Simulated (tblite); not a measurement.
# Frequency calculation of C2H6B2

The run: frequency calculation of C2H6B2, SMILES BB1CC1. Method and program: GFN2-xTB, R-SCC (tblite 0.8.0).

The geometry was optimised with GFN2-xTB.

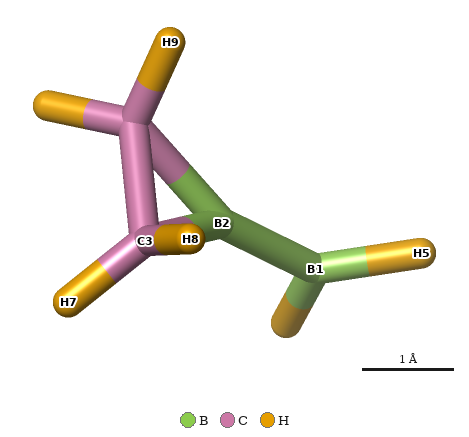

Fig. 1: The input geometry (stick view, seen at a tilt; atoms are numbered from 1 in the order of the input). Bond lengths as drawn: B–B 1.57 Å, B–C 1.57 Å, B–H 1.17 Å, C–C 1.49 Å and C–H 1.08 Å.

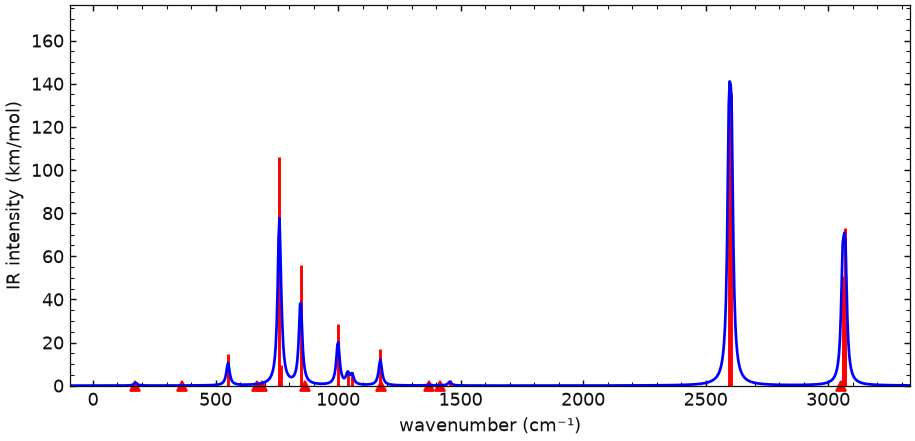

Fig. 2: Harmonic infrared spectrum, unscaled: sticks (degenerate modes added up, dark ones marked on the axis) with a Lorentzian envelope of 16 cm⁻¹ full width, scaled to the tallest stick. 24 modes from 171 to 3070 cm⁻¹, none imaginary. The strongest line is at 2596 cm⁻¹ (141 km/mol).

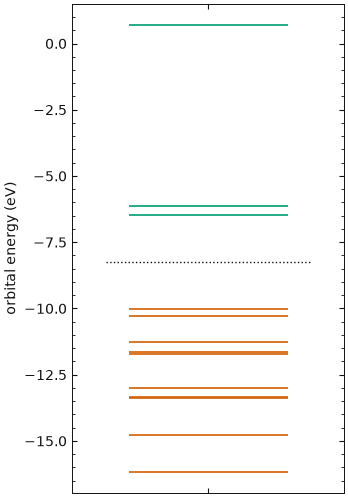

Fig. 3: Orbital energies near the frontier; the dotted line parts filled from empty levels, and levels within 0.02 eV of each other stand side by side. Highest filled −10.03 eV, lowest empty −6.46 eV, 3.57 eV apart.

The input that produced these results follows, with the program's output.

## Input file (job.py)
```python
"""GFN2-xTB harmonic vibrations"""
import json
import numpy as np
from tblite.interface import Calculator
from tblite.interface import symbols_to_numbers
from ase.data import atomic_masses

symbols = list(map(str, np.loadtxt("molecule.xyz", skiprows=2, usecols=0, dtype=str, ndmin=1)))
numbers = np.array(symbols_to_numbers(symbols))
positions = np.loadtxt("molecule.xyz", skiprows=2, usecols=(1, 2, 3), ndmin=2) / 0.5291772

calculator = Calculator("GFN2-xTB", numbers, positions, charge=0, uhf=0)
calculator.set("verbosity", 0)
calculator.set("accuracy", 0.01)
sp = calculator.singlepoint()
h = 0.005  # bohr
n = positions.size
H, D = np.zeros((n, n)), np.zeros((n, 3))
for a in range(n):
    g, d = [], []
    for sign in (1, -1):
        x = positions.ravel().copy()
        x[a] += sign * h
        calculator.update(x.reshape(-1, 3))
        y = calculator.singlepoint()
        g.append(y.get('gradient').ravel())
        d.append(y.get('dipole'))
    H[a], D[a] = (g[0] - g[1]) / (2 * h), (d[0] - d[1]) / (2 * h)
mass = np.repeat(atomic_masses[numbers], 3)
H = (H + H.T) / 2 / np.sqrt(np.outer(mass, mass))
# project out translations and rotations
com = positions - atomic_masses[numbers] @ positions / atomic_masses[numbers].sum()
T = [np.tile(v, len(numbers)) for v in np.eye(3)] + [np.cross(com, v).ravel() for v in np.eye(3)]
U, sv, _ = np.linalg.svd((np.array(T) * np.sqrt(mass)).T)
Q = U[:, (sv > 1e-3 * sv.max()).sum():]
w, V = np.linalg.eigh(Q.T @ H @ Q)
freq = np.sign(w) * np.sqrt(np.abs(w)) * 5140.487
inten = (((Q @ V).T / np.sqrt(mass)) @ D) ** 2
inten = inten.sum(axis=1) * 974.88
print(f"E = {sp.get('energy'):.8f} Eh, max gradient {np.abs(sp.get('gradient')).max():.2e} Eh/bohr")
print("mode   frequency/cm^-1   IR/(km/mol)")
for i, (v, s) in enumerate(zip(freq, inten), 1):
    print(f"{i:4d} {v:14.2f} {s:14.3f}")
zpe = freq[freq > 0].sum() / 2 / 219474.63
print(f"imaginary modes: {(freq < -10).sum()}, zero-point energy {zpe:.6f} Eh = {zpe * 627.5095:.4f} kcal/mol")
out = {k: np.asarray(sp.get(k)).tolist() for k in ("energy", "gradient", "charges", "dipole", "orbital-energies", "orbital-occupations")}
out.update(symbols=symbols, positions=(positions * 0.529177210903).tolist(), frequencies=freq.tolist(), intensities=inten.tolist(), zpe=zpe)
json.dump(out, open("results.json", "w"))
```

## File molecule.xyz
```
10

B     -1.362401     1.070780    -0.852414
B     -0.254009     0.200471    -0.161276
C      0.646720    -1.079411    -0.087668
C      0.786881    -0.046675     0.983428
H     -1.120807     1.883023    -1.666152
H     -2.504593     0.964626    -0.598427
H      0.204911    -2.029467     0.180754
H      1.464507    -1.198402    -0.785466
H      1.699657     0.532895     1.010893
H      0.439134    -0.297840     1.976318
```

Launched with:
```bash
python job.py
```

## What the program printed
```
E = -9.72808131 Eh, max gradient 2.78e-05 Eh/bohr
mode   frequency/cm^-1   IR/(km/mol)
   1         171.28          0.077
   2         174.03          1.745
   3         363.34          0.000
   4         551.01         14.728
   5         669.16          0.025
   6         691.20          0.000
   7         760.22        105.957
   8         769.18          9.678
   9         847.11         55.795
  10         864.54          0.030
  11         999.81         28.620
  12        1039.29          6.911
  13        1057.30          6.526
  14        1172.52         16.901
  15        1173.63          0.000
  16        1370.50          0.528
  17        1418.11          0.191
  18        1456.10          2.497
  19        2595.60        141.064
  20        2605.72        135.849
  21        3052.38          0.002
  22        3059.48         50.973
  23        3060.63         15.880
  24        3070.10         72.925
imaginary modes: 0, zero-point energy 0.075162 Eh = 47.1647 kcal/mol
```

## Key numbers

| quantity | value |
| --- | --- |
| outcome | converged |
| total energy | −9.728081 hartree |
| basis functions | 22 |
| largest force | 0.002 eV/Å |
| HOMO | −10.03 eV |
| LUMO | −6.46 eV |
| zero-point energy | 0.075162 hartree |
| dipole moment | 0.95 D |
| wavenumbers, lowest and highest | 171 and 3070 cm⁻¹ |
| hardware | 1 thread of Intel Xeon @ 2.70GHz, 189 GiB of memory available, shared host |
| wall time | 0.52 s |
| peak memory | 0.067 GiB |
